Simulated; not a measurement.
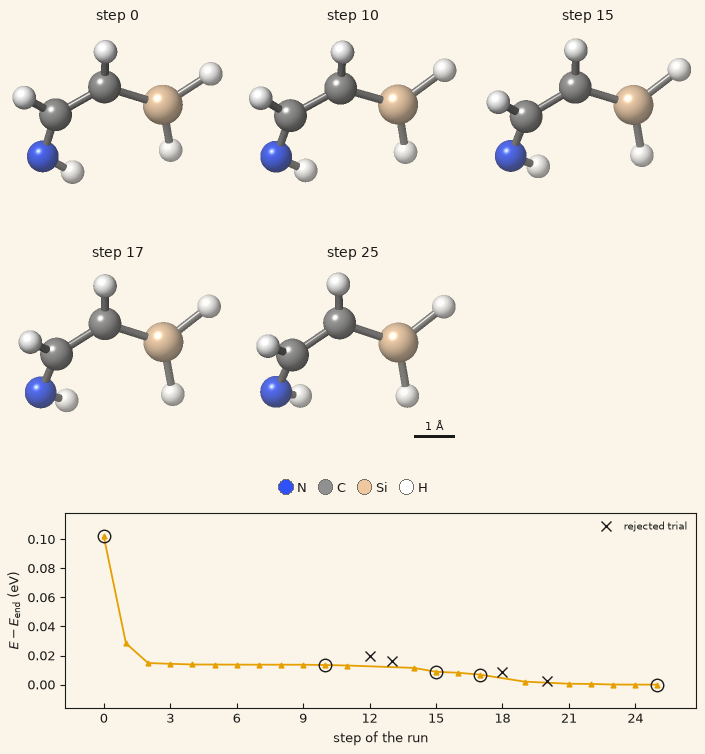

Frames of a relaxation of C$_{2}$H$_{5}$NSi, marked on the history of the run. A ball-and-stick model, seen at a tilt.

Computed with RKS PBE0-D4/def2-TZVP.

The input:
```yaml
crystal:
  periodic: [false, false, false]
  atoms:
    - {symbol: N, position_ang: [-0.962570, 1.137400, -1.280330]}
    - {symbol: C, position_ang: [0.130380, 1.174650, -0.633330]}
    - {symbol: C, position_ang: [0.692300, 0.226990, 0.285250]}
    - {symbol: Si, position_ang: [-0.035410, -1.312430, 0.776140]}
    - {symbol: H, position_ang: [-1.514480, 0.296010, -1.108730]}
    - {symbol: H, position_ang: [0.728100, 2.067130, -0.807660]}
    - {symbol: H, position_ang: [1.654600, 0.492350, 0.711880]}
    - {symbol: H, position_ang: [-1.309970, -1.870320, 0.338660]}
    - {symbol: H, position_ang: [0.617040, -2.211790, 1.718120]}
basis:
  gaussian: {orbitals: def2-TZVP}
hamiltonian: {xc: pbe0, dispersion: d4}
relax: {f_tol: 0.005, max_steps: 200}
```

Launched with:
```bash
dft run in.yaml --threads 2 --pin off --events-out ev --progress --plain --max-ram 4352MiB
```

What happens along the run?

The largest move after the best rigid fit is that of H5, 0.51 Å. By element the largest moves are H 0.51 Å, C 0.11 Å, N 0.10 Å, Si 0.08 Å. Near-neighbour distances that change, for instance: C3–Si4 1.772 → 1.714 Å, C2–C3 1.434 → 1.456 Å, Si4–H8 1.458 → 1.477 Å, C2–H6 1.088 → 1.095 Å. Bond angles that change, for instance: H8–Si4–H9 110.4° → 115.6°, C3–Si4–H8 127.4° → 123.1°, C2–N1–H5 113.8° → 110.5°. Among other motions, groups turn about C2–C3 by about 30°. After 21 accepted moves (25 points after the start) the energy has fallen by 0.102 eV. The largest force component goes from 1.7 to 0.0027 eV/Å. The line search rejected the trial steps at points 12, 13, 18, 20 of the run, counted from 0. The forces were under the threshold at step 8 (counted from 0), but the run went on from there. From step 0 to 10: H9 moves most (0.10 Å), energy −0.088 eV. From step 10 to 15: H atoms move most (0.18 Å), energy −0.005 eV. From step 15 to 17: H atoms move most (0.12 Å), energy −0.002 eV. From step 17 to 25: H atoms move most (0.14 Å), energy −0.007 eV.

```tsv
step	E − E(0), eV	largest force component, eV/Å	note
0	0.0000	1.6650	
1	-0.0735	0.8169	
2	-0.0870	0.0886	
3	-0.0876	0.0546	
4	-0.0880	0.0366	
5	-0.0881	0.0217	
6	-0.0882	0.0072	
7	-0.0882	0.0076	
8	-0.0882	0.0035	
9	-0.0882	0.0086	
10	-0.0884	0.0882	
11	-0.0888	0.1203	
12	-0.0820	0.5981	rejected
13	-0.0854	0.3025	rejected
14	-0.0904	0.0749	
15	-0.0931	0.1579	
16	-0.0937	0.2954	
17	-0.0951	0.2793	
18	-0.0930	0.2866	rejected
19	-0.0998	0.0733	
20	-0.0997	0.1389	rejected
21	-0.1013	0.0323	
22	-0.1014	0.0651	
23	-0.1018	0.0204	
24	-0.1019	0.0065	
25	-0.1019	0.0027
```

The PBE0-D4/def2-TZVP relaxation behind this (9 atoms in its input) needed 90 s on 2 threads of Arm Neoverse V2. The host was shared, so the time is rough. The program was a development build.
